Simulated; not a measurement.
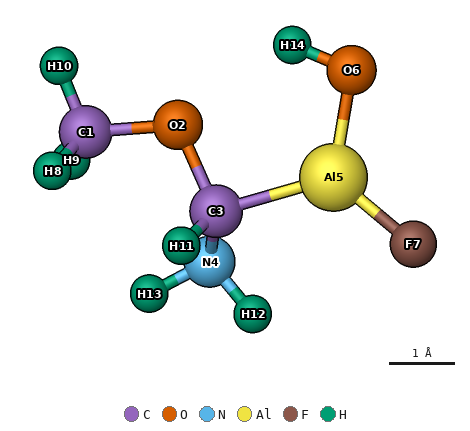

*The structure as given in the input (ball-and-stick view, seen at a tilt; atoms are numbered from 1 in the order of the input). Sticks mark near contacts.*

**Molecular dynamics, with input and output: C₂H₇AlFNO₂ (part 1 of 2)**

System: C₂H₇AlFNO₂.
Method: RKS PBE0/STO-3G.

It belongs to a series of runs on one base structure; here: dynamics from the start. Figures and captions count atoms from 1; the log counts them from 0 in places.

### The program's output
```
Engine: dft, aarch64-unknown-linux-gnu
Functional definition: PBE0
  parameter a = 0.25
  parameter kappa = 0.804
  parameter beta = 0.06672455060314922
  exchange = (1 - a)*pbe_x(kappa = kappa, mu = beta*pi^2/3) + a*exact_x
  correlation = pbe_c(beta = beta)
these checks for a lower state are left out or cut short: stability, starts, cluster_reference, orbital_swaps, neighbouring_geometries, increment
687 factors; integrals over basis functions are off by at most 1.3e-5 eV
mean field evaluation 1: about -16849.2386 eV, gradient 3.4e1 eV
mean field evaluation 2: about -16845.5669 eV, gradient 5.2e1 eV
mean field evaluation 4: about -16853.2436 eV, gradient 2.0e0 eV
mean field evaluation 8: about -16853.2239 eV, gradient 7.4e-2 eV
mean field evaluation 16: about -16853.2239 eV, gradient 1.8e-6 eV
mean field -16853.22389250 eV, -619.3445545238 hartree, gradient 3.6e-6 eV, S^2 0.000000; 0 other end points of the search recorded, 0 dependent functions left out
the calculation of the forces begins
reference -16853.22391188 eV, -619.3445552361 hartree; 32, 32 occupied and 14, 14 virtual orbitals, 687 factors
md step     0: t =     0.00 fs  T =   928.6 K  F+E_penalty+E_count = -16853.22389250 eV  E_kin = 1.680380 eV  (15 SCF iters)
these checks for a lower state are left out or cut short: stability, starts, cluster_reference, orbital_swaps, neighbouring_geometries, increment
687 factors; integrals over basis functions are off by at most 1.3e-5 eV
mean field -16853.21341851 eV, -619.3441696118 hartree, gradient 3.1e-6 eV, S^2 0.000000; 0 other end points of the search recorded, 0 dependent functions left out
the calculation of the forces begins
reference -16853.21343794 eV, -619.3441703260 hartree; 32, 32 occupied and 14, 14 virtual orbitals, 687 factors
md step     1: t =     0.25 fs  T =   941.7 K  F+E_penalty+E_count = -16853.21341851 eV  E_kin = 1.704097 eV  (19 SCF iters)
[... from here on the SCF iterations and repeated set-up lines of each step are left out, up to the last step ...]
md step     2: t =     0.50 fs  T =   910.6 K  F+E_penalty+E_count = -16853.18346462 eV  E_kin = 1.647772 eV  (19 SCF iters)
md step     3: t =     0.75 fs  T =   867.0 K  F+E_penalty+E_count = -16853.13712814 eV  E_kin = 1.568909 eV  (19 SCF iters)
md step     4: t =     1.00 fs  T =   870.7 K  F+E_penalty+E_count = -16853.07655990 eV  E_kin = 1.575644 eV  (19 SCF iters)
md step     5: t =     1.25 fs  T =   826.0 K  F+E_penalty+E_count = -16853.00591390 eV  E_kin = 1.494775 eV  (19 SCF iters)
md step     6: t =     1.50 fs  T =   780.2 K  F+E_penalty+E_count = -16852.93562075 eV  E_kin = 1.411849 eV  (19 SCF iters)
md step     7: t =     1.75 fs  T =   733.9 K  F+E_penalty+E_count = -16852.87129431 eV  E_kin = 1.328100 eV  (19 SCF iters)
md step     8: t =     2.00 fs  T =   706.7 K  F+E_penalty+E_count = -16852.81336858 eV  E_kin = 1.278867 eV  (19 SCF iters)
md step     9: t =     2.25 fs  T =   682.3 K  F+E_penalty+E_count = -16852.76655488 eV  E_kin = 1.234741 eV  (19 SCF iters)
md step    10: t =     2.50 fs  T =   669.7 K  F+E_penalty+E_count = -16852.73276441 eV  E_kin = 1.211850 eV  (19 SCF iters)
md step    11: t =     2.75 fs  T =   657.3 K  F+E_penalty+E_count = -16852.70937623 eV  E_kin = 1.189527 eV  (19 SCF iters)
md step    12: t =     3.00 fs  T =   639.4 K  F+E_penalty+E_count = -16852.69195704 eV  E_kin = 1.157171 eV  (19 SCF iters)
md step    13: t =     3.25 fs  T =   638.9 K  F+E_penalty+E_count = -16852.67862505 eV  E_kin = 1.156195 eV  (19 SCF iters)
md step    14: t =     3.50 fs  T =   637.2 K  F+E_penalty+E_count = -16852.66695588 eV  E_kin = 1.153190 eV  (19 SCF iters)
md step    15: t =     3.75 fs  T =   646.1 K  F+E_penalty+E_count = -16852.65398884 eV  E_kin = 1.169123 eV  (19 SCF iters)
md step    16: t =     4.00 fs  T =   644.8 K  F+E_penalty+E_count = -16852.63908938 eV  E_kin = 1.166817 eV  (19 SCF iters)
md step    17: t =     4.25 fs  T =   647.0 K  F+E_penalty+E_count = -16852.61811306 eV  E_kin = 1.170839 eV  (19 SCF iters)
md step    18: t =     4.50 fs  T =   639.9 K  F+E_penalty+E_count = -16852.58934895 eV  E_kin = 1.157908 eV  (19 SCF iters)
md step    19: t =     4.75 fs  T =   607.3 K  F+E_penalty+E_count = -16852.55553795 eV  E_kin = 1.099067 eV  (19 SCF iters)
md step    20: t =     5.00 fs  T =   605.5 K  F+E_penalty+E_count = -16852.51823961 eV  E_kin = 1.095785 eV  (19 SCF iters)
md step    21: t =     5.25 fs  T =   580.9 K  F+E_penalty+E_count = -16852.47868008 eV  E_kin = 1.051195 eV  (19 SCF iters)
md step    22: t =     5.50 fs  T =   551.2 K  F+E_penalty+E_count = -16852.43788129 eV  E_kin = 0.997488 eV  (19 SCF iters)
md step    23: t =     5.75 fs  T =   523.1 K  F+E_penalty+E_count = -16852.39741911 eV  E_kin = 0.946605 eV  (19 SCF iters)
md step    24: t =     6.00 fs  T =   534.5 K  F+E_penalty+E_count = -16852.36161154 eV  E_kin = 0.967331 eV  (19 SCF iters)
md step    25: t =     6.25 fs  T =   515.9 K  F+E_penalty+E_count = -16852.33185113 eV  E_kin = 0.933569 eV  (19 SCF iters)
md step    26: t =     6.50 fs  T =   501.8 K  F+E_penalty+E_count = -16852.30732826 eV  E_kin = 0.908056 eV  (19 SCF iters)
md step    27: t =     6.75 fs  T =   512.5 K  F+E_penalty+E_count = -16852.28705409 eV  E_kin = 0.927486 eV  (19 SCF iters)
md step    28: t =     7.00 fs  T =   498.5 K  F+E_penalty+E_count = -16852.27467694 eV  E_kin = 0.902184 eV  (13 SCF iters)
md step    29: t =     7.25 fs  T =   526.1 K  F+E_penalty+E_count = -16852.27528933 eV  E_kin = 0.952009 eV  (13 SCF iters)
md step    30: t =     7.50 fs  T =   555.1 K  F+E_penalty+E_count = -16852.28775870 eV  E_kin = 1.004574 eV  (19 SCF iters)
md step    31: t =     7.75 fs  T =   600.2 K  F+E_penalty+E_count = -16852.31507483 eV  E_kin = 1.086154 eV  (19 SCF iters)
md step    32: t =     8.00 fs  T =   608.4 K  F+E_penalty+E_count = -16852.36003212 eV  E_kin = 1.101055 eV  (19 SCF iters)
md step    33: t =     8.25 fs  T =   628.5 K  F+E_penalty+E_count = -16852.41638791 eV  E_kin = 1.137351 eV  (19 SCF iters)
md step    34: t =     8.50 fs  T =   675.3 K  F+E_penalty+E_count = -16852.48069580 eV  E_kin = 1.222128 eV  (19 SCF iters)
md step    35: t =     8.75 fs  T =   716.4 K  F+E_penalty+E_count = -16852.55183977 eV  E_kin = 1.296368 eV  (19 SCF iters)
md step    36: t =     9.00 fs  T =   768.8 K  F+E_penalty+E_count = -16852.62531142 eV  E_kin = 1.391293 eV  (19 SCF iters)
md step    37: t =     9.25 fs  T =   826.2 K  F+E_penalty+E_count = -16852.69557877 eV  E_kin = 1.495116 eV  (19 SCF iters)
md step    38: t =     9.50 fs  T =   806.3 K  F+E_penalty+E_count = -16852.75550895 eV  E_kin = 1.459061 eV  (19 SCF iters)
md step    39: t =     9.75 fs  T =   793.4 K  F+E_penalty+E_count = -16852.79880573 eV  E_kin = 1.435809 eV  (19 SCF iters)
md step    40: t =    10.00 fs  T =   808.0 K  F+E_penalty+E_count = -16852.82256864 eV  E_kin = 1.462189 eV  (19 SCF iters)
md step    41: t =    10.25 fs  T =   796.3 K  F+E_penalty+E_count = -16852.82496871 eV  E_kin = 1.440962 eV  (19 SCF iters)
md step    42: t =    10.50 fs  T =   815.4 K  F+E_penalty+E_count = -16852.80490113 eV  E_kin = 1.475577 eV  (19 SCF iters)
md step    43: t =    10.75 fs  T =   793.4 K  F+E_penalty+E_count = -16852.76325872 eV  E_kin = 1.435806 eV  (19 SCF iters)
md step    44: t =    11.00 fs  T =   757.9 K  F+E_penalty+E_count = -16852.70385749 eV  E_kin = 1.371493 eV  (19 SCF iters)
md step    45: t =    11.25 fs  T =   699.6 K  F+E_penalty+E_count = -16852.63380895 eV  E_kin = 1.265991 eV  (19 SCF iters)
md step    46: t =    11.50 fs  T =   665.4 K  F+E_penalty+E_count = -16852.55826502 eV  E_kin = 1.204184 eV  (19 SCF iters)
md step    47: t =    11.75 fs  T =   657.7 K  F+E_penalty+E_count = -16852.48003440 eV  E_kin = 1.190290 eV  (19 SCF iters)
md step    48: t =    12.00 fs  T =   596.6 K  F+E_penalty+E_count = -16852.41088460 eV  E_kin = 1.079555 eV  (19 SCF iters)
md step    49: t =    12.25 fs  T =   561.2 K  F+E_penalty+E_count = -16852.36242394 eV  E_kin = 1.015618 eV  (13 SCF iters)
md step    50: t =    12.50 fs  T =   549.0 K  F+E_penalty+E_count = -16852.33691263 eV  E_kin = 0.993422 eV  (13 SCF iters)
md step    51: t =    12.75 fs  T =   557.6 K  F+E_penalty+E_count = -16852.33225166 eV  E_kin = 1.009108 eV  (13 SCF iters)
md step    52: t =    13.00 fs  T =   556.1 K  F+E_penalty+E_count = -16852.34680800 eV  E_kin = 1.006342 eV  (19 SCF iters)
md step    53: t =    13.25 fs  T =   584.4 K  F+E_penalty+E_count = -16852.37328529 eV  E_kin = 1.057620 eV  (19 SCF iters)
md step    54: t =    13.50 fs  T =   627.9 K  F+E_penalty+E_count = -16852.40288188 eV  E_kin = 1.136347 eV  (19 SCF iters)
md step    55: t =    13.75 fs  T =   651.9 K  F+E_penalty+E_count = -16852.42967793 eV  E_kin = 1.179618 eV  (20 SCF iters)
md step    56: t =    14.00 fs  T =   685.8 K  F+E_penalty+E_count = -16852.44963811 eV  E_kin = 1.241054 eV  (20 SCF iters)
md step    57: t =    14.25 fs  T =   690.3 K  F+E_penalty+E_count = -16852.45901337 eV  E_kin = 1.249268 eV  (20 SCF iters)
md step    58: t =    14.50 fs  T =   713.8 K  F+E_penalty+E_count = -16852.45530141 eV  E_kin = 1.291680 eV  (20 SCF iters)
md step    59: t =    14.75 fs  T =   706.5 K  F+E_penalty+E_count = -16852.43772821 eV  E_kin = 1.278545 eV  (20 SCF iters)
md step    60: t =    15.00 fs  T =   702.0 K  F+E_penalty+E_count = -16852.40629449 eV  E_kin = 1.270421 eV  (19 SCF iters)
md step    61: t =    15.25 fs  T =   672.4 K  F+E_penalty+E_count = -16852.36112799 eV  E_kin = 1.216867 eV  (19 SCF iters)
md step    62: t =    15.50 fs  T =   639.8 K  F+E_penalty+E_count = -16852.30505052 eV  E_kin = 1.157874 eV  (19 SCF iters)
md step    63: t =    15.75 fs  T =   616.5 K  F+E_penalty+E_count = -16852.24206860 eV  E_kin = 1.115675 eV  (19 SCF iters)
md step    64: t =    16.00 fs  T =   576.9 K  F+E_penalty+E_count = -16852.17521710 eV  E_kin = 1.044054 eV  (19 SCF iters)
md step    65: t =    16.25 fs  T =   504.6 K  F+E_penalty+E_count = -16852.10803464 eV  E_kin = 0.913159 eV  (19 SCF iters)
md step    66: t =    16.50 fs  T =   482.2 K  F+E_penalty+E_count = -16852.04657556 eV  E_kin = 0.872524 eV  (13 SCF iters)
md step    67: t =    16.75 fs  T =   454.7 K  F+E_penalty+E_count = -16851.99161585 eV  E_kin = 0.822756 eV  (13 SCF iters)
md step    68: t =    17.00 fs  T =   447.1 K  F+E_penalty+E_count = -16851.94424730 eV  E_kin = 0.809154 eV  (13 SCF iters)
md step    69: t =    17.25 fs  T =   410.1 K  F+E_penalty+E_count = -16851.90950167 eV  E_kin = 0.742119 eV  (13 SCF iters)
md step    70: t =    17.50 fs  T =   409.7 K  F+E_penalty+E_count = -16851.89394826 eV  E_kin = 0.741411 eV  (13 SCF iters)
md step    71: t =    17.75 fs  T =   406.1 K  F+E_penalty+E_count = -16851.89976574 eV  E_kin = 0.734820 eV  (14 SCF iters)
md step    72: t =    18.00 fs  T =   407.8 K  F+E_penalty+E_count = -16851.92427098 eV  E_kin = 0.738046 eV  (14 SCF iters)
md step    73: t =    18.25 fs  T =   439.9 K  F+E_penalty+E_count = -16851.96795192 eV  E_kin = 0.796002 eV  (14 SCF iters)
md step    74: t =    18.50 fs  T =   481.3 K  F+E_penalty+E_count = -16852.02546525 eV  E_kin = 0.870930 eV  (19 SCF iters)
md step    75: t =    18.75 fs  T =   520.4 K  F+E_penalty+E_count = -16852.09012533 eV  E_kin = 0.941778 eV  (19 SCF iters)
md step    76: t =    19.00 fs  T =   580.7 K  F+E_penalty+E_count = -16852.15459702 eV  E_kin = 1.050832 eV  (19 SCF iters)
md step    77: t =    19.25 fs  T =   625.2 K  F+E_penalty+E_count = -16852.20931765 eV  E_kin = 1.131402 eV  (19 SCF iters)
md step    78: t =    19.50 fs  T =   678.5 K  F+E_penalty+E_count = -16852.24980294 eV  E_kin = 1.227886 eV  (19 SCF iters)
md step    79: t =    19.75 fs  T =   675.6 K  F+E_penalty+E_count = -16852.27320120 eV  E_kin = 1.222629 eV  (19 SCF iters)
md step    80: t =    20.00 fs  T =   698.8 K  F+E_penalty+E_count = -16852.27824353 eV  E_kin = 1.264598 eV  (19 SCF iters)
md step    81: t =    20.25 fs  T =   697.3 K  F+E_penalty+E_count = -16852.26411406 eV  E_kin = 1.261833 eV  (19 SCF iters)
md step    82: t =    20.50 fs  T =   679.0 K  F+E_penalty+E_count = -16852.23388832 eV  E_kin = 1.228707 eV  (19 SCF iters)
md step    83: t =    20.75 fs  T =   643.6 K  F+E_penalty+E_count = -16852.19393260 eV  E_kin = 1.164713 eV  (19 SCF iters)
md step    84: t =    21.00 fs  T =   591.4 K  F+E_penalty+E_count = -16852.14916540 eV  E_kin = 1.070193 eV  (19 SCF iters)
md step    85: t =    21.25 fs  T =   531.2 K  F+E_penalty+E_count = -16852.10657257 eV  E_kin = 0.961286 eV  (19 SCF iters)
md step    86: t =    21.50 fs  T =   503.5 K  F+E_penalty+E_count = -16852.07013042 eV  E_kin = 0.911121 eV  (19 SCF iters)
md step    87: t =    21.75 fs  T =   498.9 K  F+E_penalty+E_count = -16852.04158821 eV  E_kin = 0.902893 eV  (19 SCF iters)
md step    88: t =    22.00 fs  T =   511.6 K  F+E_penalty+E_count = -16852.02624005 eV  E_kin = 0.925851 eV  (19 SCF iters)
md step    89: t =    22.25 fs  T =   510.8 K  F+E_penalty+E_count = -16852.02691846 eV  E_kin = 0.924431 eV  (19 SCF iters)
md step    90: t =    22.50 fs  T =   515.4 K  F+E_penalty+E_count = -16852.04253685 eV  E_kin = 0.932745 eV  (19 SCF iters)
md step    91: t =    22.75 fs  T =   530.6 K  F+E_penalty+E_count = -16852.07379159 eV  E_kin = 0.960130 eV  (19 SCF iters)
md step    92: t =    23.00 fs  T =   599.3 K  F+E_penalty+E_count = -16852.12184228 eV  E_kin = 1.084508 eV  (19 SCF iters)
md step    93: t =    23.25 fs  T =   622.4 K  F+E_penalty+E_count = -16852.17649803 eV  E_kin = 1.126260 eV  (19 SCF iters)
md step    94: t =    23.50 fs  T =   679.2 K  F+E_penalty+E_count = -16852.22871106 eV  E_kin = 1.229173 eV  (19 SCF iters)
md step    95: t =    23.75 fs  T =   705.0 K  F+E_penalty+E_count = -16852.27356134 eV  E_kin = 1.275840 eV  (19 SCF iters)
md step    96: t =    24.00 fs  T =   725.4 K  F+E_penalty+E_count = -16852.30553227 eV  E_kin = 1.312694 eV  (19 SCF iters)
md step    97: t =    24.25 fs  T =   732.3 K  F+E_penalty+E_count = -16852.32316103 eV  E_kin = 1.325259 eV  (19 SCF iters)
md step    98: t =    24.50 fs  T =   697.8 K  F+E_penalty+E_count = -16852.32652526 eV  E_kin = 1.262755 eV  (19 SCF iters)
md step    99: t =    24.75 fs  T =   696.0 K  F+E_penalty+E_count = -16852.31585968 eV  E_kin = 1.259599 eV  (19 SCF iters)
md step   100: t =    25.00 fs  T =   669.5 K  F+E_penalty+E_count = -16852.29313131 eV  E_kin = 1.211607 eV  (19 SCF iters)
md step   101: t =    25.25 fs  T =   653.2 K  F+E_penalty+E_count = -16852.26279178 eV  E_kin = 1.182115 eV  (19 SCF iters)
md step   102: t =    25.50 fs  T =   617.8 K  F+E_penalty+E_count = -16852.22842512 eV  E_kin = 1.118077 eV  (19 SCF iters)
md step   103: t =    25.75 fs  T =   592.3 K  F+E_penalty+E_count = -16852.19043327 eV  E_kin = 1.071823 eV  (19 SCF iters)
md step   104: t =    26.00 fs  T =   545.6 K  F+E_penalty+E_count = -16852.15234638 eV  E_kin = 0.987307 eV  (19 SCF iters)
md step   105: t =    26.25 fs  T =   529.7 K  F+E_penalty+E_count = -16852.11930920 eV  E_kin = 0.958562 eV  (19 SCF iters)
md step   106: t =    26.50 fs  T =   507.7 K  F+E_penalty+E_count = -16852.09206119 eV  E_kin = 0.918797 eV  (19 SCF iters)
md step   107: t =    26.75 fs  T =   505.7 K  F+E_penalty+E_count = -16852.07177069 eV  E_kin = 0.915120 eV  (19 SCF iters)
md step   108: t =    27.00 fs  T =   536.9 K  F+E_penalty+E_count = -16852.05784697 eV  E_kin = 0.971675 eV  (19 SCF iters)
md step   109: t =    27.25 fs  T =   568.8 K  F+E_penalty+E_count = -16852.04873399 eV  E_kin = 1.029296 eV  (19 SCF iters)
md step   110: t =    27.50 fs  T =   540.1 K  F+E_penalty+E_count = -16852.04521628 eV  E_kin = 0.977300 eV  (19 SCF iters)
md step   111: t =    27.75 fs  T =   553.0 K  F+E_penalty+E_count = -16852.05147934 eV  E_kin = 1.000660 eV  (19 SCF iters)
md step   112: t =    28.00 fs  T =   576.1 K  F+E_penalty+E_count = -16852.06860015 eV  E_kin = 1.042468 eV  (19 SCF iters)
md step   113: t =    28.25 fs  T =   595.7 K  F+E_penalty+E_count = -16852.09251442 eV  E_kin = 1.078037 eV  (19 SCF iters)
md step   114: t =    28.50 fs  T =   612.1 K  F+E_penalty+E_count = -16852.12069223 eV  E_kin = 1.107677 eV  (19 SCF iters)
md step   115: t =    28.75 fs  T =   602.7 K  F+E_penalty+E_count = -16852.14988679 eV  E_kin = 1.090728 eV  (19 SCF iters)
md step   116: t =    29.00 fs  T =   634.8 K  F+E_penalty+E_count = -16852.17914560 eV  E_kin = 1.148792 eV  (19 SCF iters)
md step   117: t =    29.25 fs  T =   660.2 K  F+E_penalty+E_count = -16852.20740183 eV  E_kin = 1.194761 eV  (19 SCF iters)
md step   118: t =    29.50 fs  T =   643.7 K  F+E_penalty+E_count = -16852.22922006 eV  E_kin = 1.164916 eV  (19 SCF iters)
md step   119: t =    29.75 fs  T =   618.4 K  F+E_penalty+E_count = -16852.24323149 eV  E_kin = 1.119061 eV  (19 SCF iters)
md step   120: t =    30.00 fs  T =   623.5 K  F+E_penalty+E_count = -16852.25236360 eV  E_kin = 1.128221 eV  (19 SCF iters)
md step   121: t =    30.25 fs  T =   674.8 K  F+E_penalty+E_count = -16852.25918844 eV  E_kin = 1.221188 eV  (19 SCF iters)
md step   122: t =    30.50 fs  T =   666.9 K  F+E_penalty+E_count = -16852.26302589 eV  E_kin = 1.206871 eV  (19 SCF iters)
md step   123: t =    30.75 fs  T =   653.4 K  F+E_penalty+E_count = -16852.26365109 eV  E_kin = 1.182355 eV  (19 SCF iters)
md step   124: t =    31.00 fs  T =   655.4 K  F+E_penalty+E_count = -16852.26152010 eV  E_kin = 1.185984 eV  (19 SCF iters)
md step   125: t =    31.25 fs  T =   660.2 K  F+E_penalty+E_count = -16852.25785286 eV  E_kin = 1.194801 eV  (19 SCF iters)
md step   126: t =    31.50 fs  T =   625.3 K  F+E_penalty+E_count = -16852.25512205 eV  E_kin = 1.131478 eV  (19 SCF iters)
md step   127: t =    31.75 fs  T =   640.5 K  F+E_penalty+E_count = -16852.25337448 eV  E_kin = 1.159062 eV  (19 SCF iters)
md step   128: t =    32.00 fs  T =   617.9 K  F+E_penalty+E_count = -16852.25072140 eV  E_kin = 1.118211 eV  (19 SCF iters)
md step   129: t =    32.25 fs  T =   609.6 K  F+E_penalty+E_count = -16852.24920603 eV  E_kin = 1.103129 eV  (19 SCF iters)
md step   130: t =    32.50 fs  T =   587.4 K  F+E_penalty+E_count = -16852.24945489 eV  E_kin = 1.062920 eV  (19 SCF iters)
md step   131: t =    32.75 fs  T =   608.3 K  F+E_penalty+E_count = -16852.24989412 eV  E_kin = 1.100851 eV  (19 SCF iters)
md step   132: t =    33.00 fs  T =   641.2 K  F+E_penalty+E_count = -16852.25009793 eV  E_kin = 1.160277 eV  (19 SCF iters)
md step   133: t =    33.25 fs  T =   661.2 K  F+E_penalty+E_count = -16852.24708026 eV  E_kin = 1.196604 eV  (19 SCF iters)
md step   134: t =    33.50 fs  T =   649.1 K  F+E_penalty+E_count = -16852.23513029 eV  E_kin = 1.174571 eV  (19 SCF iters)
md step   135: t =    33.75 fs  T =   624.7 K  F+E_penalty+E_count = -16852.21340271 eV  E_kin = 1.130557 eV  (19 SCF iters)
md step   136: t =    34.00 fs  T =   601.7 K  F+E_penalty+E_count = -16852.18597307 eV  E_kin = 1.088811 eV  (19 SCF iters)
md step   137: t =    34.25 fs  T =   577.9 K  F+E_penalty+E_count = -16852.15469133 eV  E_kin = 1.045860 eV  (19 SCF iters)
md step   138: t =    34.50 fs  T =   572.2 K  F+E_penalty+E_count = -16852.11922928 eV  E_kin = 1.035514 eV  (19 SCF iters)
md step   139: t =    34.75 fs  T =   549.5 K  F+E_penalty+E_count = -16852.08159641 eV  E_kin = 0.994389 eV  (19 SCF iters)
md step   140: t =    35.00 fs  T =   544.1 K  F+E_penalty+E_count = -16852.04667053 eV  E_kin = 0.984685 eV  (19 SCF iters)
md step   141: t =    35.25 fs  T =   523.6 K  F+E_penalty+E_count = -16852.01746330 eV  E_kin = 0.947576 eV  (19 SCF iters)
md step   142: t =    35.50 fs  T =   509.9 K  F+E_penalty+E_count = -16851.99781872 eV  E_kin = 0.922706 eV  (19 SCF iters)
md step   143: t =    35.75 fs  T =   507.2 K  F+E_penalty+E_count = -16851.98871389 eV  E_kin = 0.917940 eV  (19 SCF iters)
md step   144: t =    36.00 fs  T =   503.8 K  F+E_penalty+E_count = -16851.99091490 eV  E_kin = 0.911753 eV  (19 SCF iters)
md step   145: t =    36.25 fs  T =   526.6 K  F+E_penalty+E_count = -16852.00760040 eV  E_kin = 0.952884 eV  (19 SCF iters)
md step   146: t =    36.50 fs  T =   542.4 K  F+E_penalty+E_count = -16852.03667496 eV  E_kin = 0.981462 eV  (19 SCF iters)
md step   147: t =    36.75 fs  T =   574.8 K  F+E_penalty+E_count = -16852.07483849 eV  E_kin = 1.040169 eV  (19 SCF iters)
md step   148: t =    37.00 fs  T =   591.5 K  F+E_penalty+E_count = -16852.11691009 eV  E_kin = 1.070331 eV  (19 SCF iters)
md step   149: t =    37.25 fs  T =   609.7 K  F+E_penalty+E_count = -16852.15659544 eV  E_kin = 1.103369 eV  (19 SCF iters)
```

Timing: the PBE0/STO-3G dynamics run behind this (14 atoms in its input) needed 16 min of wall time on one thread (processor not recorded). The command was `dft run input.yaml --threads 1 --pin off --max-ram 2048MiB --backend cpu --events-out ev --progress --plain --runs-dir out`. The program was a development build.
